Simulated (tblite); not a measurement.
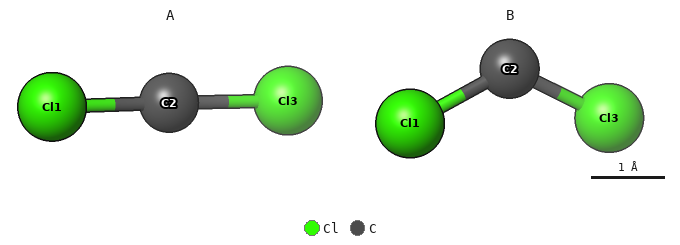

Two geometries of CCl$_{2}$ (multiplicity 3), drawn at one scale. One is the start of a relaxation, the other its converged end. Style: ball-and-stick. Shown at a tilt.

Computed with GFN2-xTB geometry optimisation, gas phase (tblite 0.8.0). 

Question: Which of the two is the end point?

Answer: Structure B is the relaxed one. Over 16 geometry steps the energy falls by 1.260 eV. The largest move after the best rigid fit is that of C2, 0.47 Å. Largest moves by element: C 0.47 Å, Cl 0.36 Å. Near-neighbour distances that change, for instance: C2–Cl3 1.776 → 1.654 Å, Cl1–C2 1.748 → 1.654 Å. Among the angles between lasting bonds that change: Cl1–C2–Cl3 179.1° → 128.3°.

Timing: the GFN2-xTB geometry optimisation behind this (3 atoms in its input) needed 0.08 s (wall time) on one thread of Arm Neoverse N1, with a peak memory of 0.18 GiB. The host was shared with other jobs.
